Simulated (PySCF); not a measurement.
**C$_{3}$H$_{11}$BGe$_{2}$ (SMILES C=C[BH][GeH2][CH2][GeH3]): density, localisation and related maps**

```xyz
17

C     3.3538   -0.3509    0.5787
C     2.5595    0.6301    1.0137
B     1.0716    0.7378    0.6423
Ge    0.0220   -0.7906   -0.1437
C    -1.8906   -0.8309    0.3922
Ge   -2.8443    0.8029   -0.1125
H     4.4115   -0.3916    0.7922
H     2.9607   -1.1518   -0.0314
H     3.0216    1.4092    1.6133
H     0.5308    1.7661    0.8014
H    -0.0117   -0.7640   -1.6559
H     0.5264   -2.1998    0.1110
H    -2.3790   -1.6869   -0.0728
H    -1.9658   -0.9692    1.4714
H    -2.3702    2.0000    0.6492
H    -4.3172    0.6817    0.1558
H    -2.6860    1.1198   -1.5653
```

Geometry: GFN2-xTB.

These are results of PBE0/def2-SVPD, SCF density, gas phase in PySCF, not measurements.

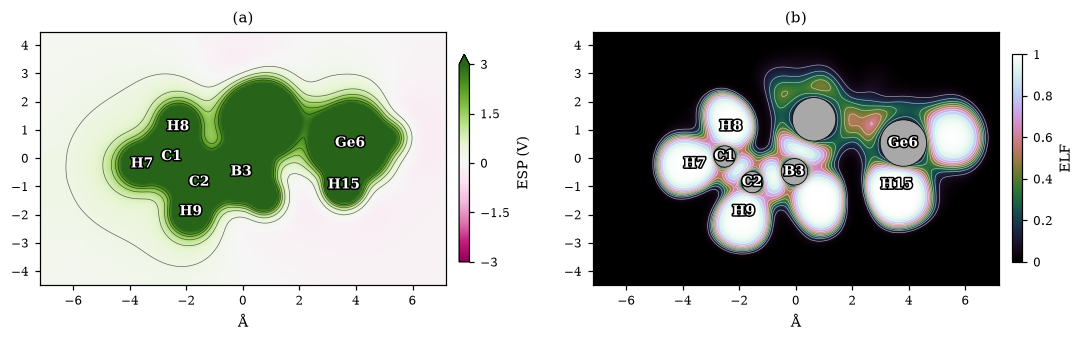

Figure 1. (a) molecular electrostatic potential; (b) ELF on the plane of atoms C1, C2 and H9. Grey discs cover the atomic cores in the ELF map.

Question: What do the fields say about this system?

Answer: The plane passes through C, B, Ge and H nuclei.
C–C (1.34 Å): the ELF peaks at about 0.95 between the atoms: a multiple bond.
C–B (1.54 Å): the ELF peaks at about 1 between the atoms (a shared electron pair).
C–H (1.08 Å): the ELF climbs to about 1 towards the hydrogen, as it does in any bond to H (an ordinary covalent bond to hydrogen).
Ge–H (1.50 Å): the ELF climbs to about 1 towards the hydrogen.
The potential has no marked negative region in this plane.

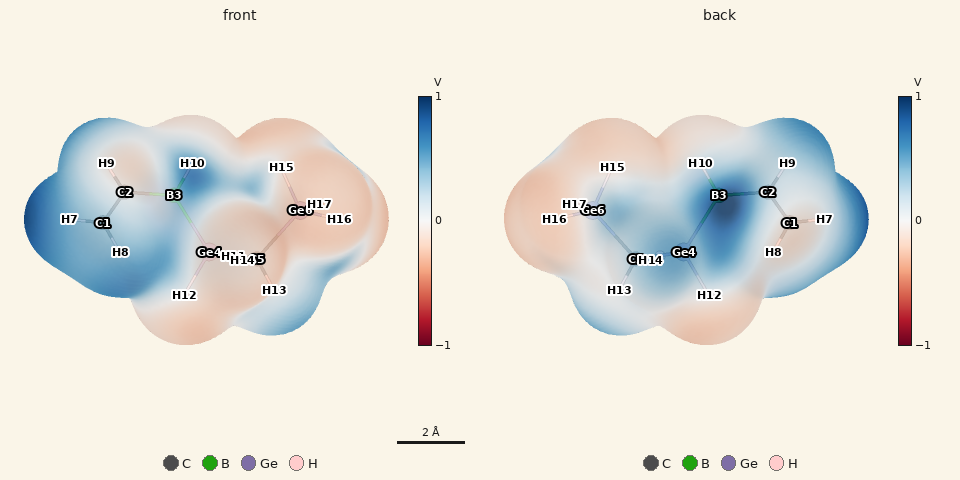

Figure 2. The molecular electrostatic potential painted on the density surface at 0.001 e/bohr³, seen from the front and from behind; red is negative and blue positive.

Question: Describe the electrostatic potential map.

Answer: The most negative region (about −0.3 V) lies over the H atoms, the most positive (about +0.9 V) over B3 and H7.

Question: How polar is the molecule by this calculation?

Answer: Its dipole moment is 2.03 D.

Run time: the TDDFT PBE0/def2-SVPD run behind this (17 atoms in its input) needed 57 s (wall time) on one thread of Arm Neoverse V2, with a peak memory of 0.97 GiB. The host was shared with other jobs.
